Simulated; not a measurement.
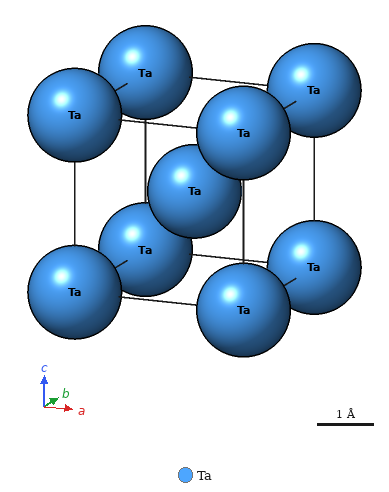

Figure 1. The structure as given in the input (spheres-only view of the cell 2 times as large as that of the calculation, set on its symmetry axes, seen slightly off an axis). An atom can appear more than once, as a periodic image.

**Single-point calculation, with input and output: Ta**

The run: single-point calculation of Ta (Im-3m, 1 atom in the cell). Method and program: DFT, PBEsol, plane waves, PAW, no spin polarisation.

Some settings of this run were made unusual or wrong on purpose.

Input file
```yaml
crystal:
  lattice:
    - [-1.6549986157, 1.6549986157, 1.6549986157]
    - [1.6549986157, -1.6549986157, 1.6549986157]
    - [1.6549986157, 1.6549986157, -1.6549986157]
  atoms:
    - { symbol: Ta, position: [0.0, 0.0, 0.0] }
basis:
  ecutwfc: 420
  ecutrho_ratio: 4
kpoints:
  mp_grid: { grid: [14, 14, 14] }
hamiltonian:
  xc: pbesol
scf:
  occupations: { method: gaussian, width: 1.0 }
  max_iter: 50
output:
  forces: true
  stress: true
```

Machine: 4 threads of Arm Neoverse V1, 112 GiB of memory available, shared host.

Command:
```bash
dft run input.yaml --threads 4 --pin off --max-ram 9216MiB --backend cpu --events-out ev --progress --plain --runs-dir out
```

The program's output
```
band count auto-derived: 12 (N_el = 13.0; filled up to band 7; 11 by the electrons, moments and atoms)
Engine: dft, aarch64-unknown-linux-gnu
Pseudopotentials: kind: paw
Pseudopotential: Ta, paw, valence charge 13, recommended cutoff 420 eV (normal), Ta.paw
Functional definition: PBEsol
  exchange = pbesol_x
  correlation = pbesol_c
Crystal: 1 atoms, lattice volume = 18.132 Å³
Basis set: ecut = 420 eV, 369 PW (Γ), exchange–correlation on 40×40×40 points (8 copies of the dense FFT grid, shifted against one another)
Bands: 12, of which v1, the nominal top of the filled ones, is band 7 counted from 1 (6 counted from 0)
Symmetry: 48 space group operations
Space group: Im-3m (ITA 229), of the structure as read, at distance tolerance 2.6e-5 Å
k-points: 104 of 2744
Non-local potential: Ta, projectors of the file, l = 0: 3, l = 1: 2, l = 2: 2, l = 3: 1
PAW form: soft (Blöchl's): semilocal exchange-correlation on the pseudo side does not see the compensation charge
PAW frozen core: Ta, regenerated for the run's functional, and the local potential with it (the file was generated under x = pbe(κ = 0.804, μ = 0.2195149727645171), c = pbe(β = 0.06672455060314922))
PAW one-centre angular grid: Ta, 590 points (default); XC on 64 Gauss nodes
Initial density: superposition of atomic densities (neutral atoms: chi_scale 0, normalization atom), corrected by the library's trained network
Initial wavefunctions: pseudopotential atomic-orbital guess
Functional: x = pbesol(κ = 0.804, μ = 0.12345679012345678), c = pbesol(β = 0.046)
SCF iter   1: F=—  HF=-9806.787925 eV  |F-HF|=—  |Δ(HF+E_count)|=         —  Δρ=2.61e-3  dr2=5.06e-4  ethr=1.77e-3  ⟨swp⟩=5.2  Hψ=6394  notcnv=0
preconditioner: auto → none  [metal: Δε(μ)=0.029 eV  Ē_g=9.856 eV  σ=1.000 eV  W_gap=0.02  n_scr=0 (ndim 8)  ℏωp=19.5 eV  f_vac=0.000  D(μ)=1.07/eV (n_scr^D=12)]
SCF iter   2: F=—  HF=-9806.787544 eV  |F-HF|=—  |Δ(HF+E_count)|=   3.80e-4  Δρ=1.09e-3  dr2=4.65e-5  ethr=3.89e-6  ⟨swp⟩=2.4  Hψ=2616  notcnv=0
SCF iter   3: F=—  HF=-9806.787576 eV  |F-HF|=—  |Δ(HF+E_count)|=   3.20e-5  Δρ=3.23e-4  dr2=4.09e-6  ethr=3.57e-7  ⟨swp⟩=1.0  Hψ=1244  notcnv=0
iter 4 did not close the SCF: its close was put off for the readings that it lacked (scf_convergence_deferred on its scf_iter line)
SCF iter   4: F=-9806.787580 eV  HF=-9806.787580 eV  |F-HF|=8.88e-10  |Δ(HF+E_count)|=   3.29e-6  Δρ=9.27e-6  dr2=6.01e-9  ethr=3.15e-8  ⟨swp⟩=1.0  Hψ=1244  notcnv=0
iter 5 did not close the SCF: its close was put off for the readings that it lacked (scf_convergence_deferred on its scf_iter line)
SCF iter   5: F=-9806.787580 eV  HF=-9806.787580 eV  |F-HF|=9.09e-12  |Δ(HF+E_count)|=   4.11e-9  Δρ=7.79e-7  dr2=4.81e-11  ethr=4.62e-11  ⟨swp⟩=2.0  Hψ=1620  notcnv=0
SCF iter   6: F=-9806.787580 eV  HF=-9806.787580 eV  |F-HF|=1.82e-12  |Δ(HF+E_count)|=  1.82e-11  Δρ=1.10e-7  dr2=1.16e-12  ethr=1.00e-12  ⟨swp⟩=1.0  Hψ=3343  notcnv=0
SCF 1 converged in 6 iterations: F = -9806.787580 eV  dr2 = 1.16e-12
  greatest PAW one-centre occupation: 1.000 electrons in one spin orbital (limit 2), on the Ta atom at site 0 (counted from 0), in its partial waves of l = 0
SCF converged after 6 iterations
Free energy (F): -9806.787580 eV
Harris-Foulkes:  -9806.787580 eV  (|F-HF|=1.82e-12)
Internal energy: -9806.254368 eV  (E = F + TS)
E sigma→0 (E₀):  -9806.520974 eV
Entropy (-TS):   -0.533211 eV (-533.211 meV/atom)
Fermi energy:    18.510864 eV
--- Per-component energies (eV) ---
  E_band       = -106.736862
  E_kinetic    = 366.126905
  E_local      = -554.256940  (includes V_loc(G=0)·N_el)
  E_nonlocal   = 17.487352
  E_hartree    = 191.323181
  E_xc         = -216.824334
  E_vxc        = -203.601088  (∫ρ·V_xc dr)
  E_paw        = -8272.525524  (= ΣΔE_a)
  E_vpaw       = -115.139593  (= ΣTr[D̂ρ^β])
  E_aug_tail   = 0.000120  (compensation charges beyond the density's cutoff)
  E_ewald      = -1337.798775
  E_core_change = 0.213646  (= ΣΔE_core)
  E_smearing   = -0.533211  (= −TS)
  E_closure    = 0.000000  (closes the sum)
  Σ components = -9806.787580   (vs F -9806.787580, Δ=0.00e0)
--- Forces (eV/Å), atoms counted from 1 ---
  atom   1  Ta    -0.00000000     0.00000000    -0.00000000
  max |Σ_I F_I| component: 1.59e-32 eV/Å
--- Stress (GPa, compression-positive) ---
       -2.569248       0.000000       0.000000
        0.000000      -2.569248       0.000000
       -0.000000      -0.000000      -2.569248
  P = ⅓ Tr σ = -2.5692 GPa (-25.692 kbar)
```

Outcome

```tsv
quantity	value
outcome	converged
space group (tolerance 0.01 Å)	Im-3m (229)
electrons treated	13
free energy	−9806.7876 eV
Fermi energy	18.511 eV
pressure	−2.57 GPa
largest force (length of the vector)	under 0.001 eV/Å
wall time	0.83 s (CPU time 1.4 s)
peak memory	0.27 GiB
```

Diagnosis

This input holds a deliberate fault: a smearing of electronvolts (`scf.occupations`). So wide a smearing fills empty bands and washes out gaps and moments. The run converged all the same; its numbers are those of the faulty input and shouldn't be used.
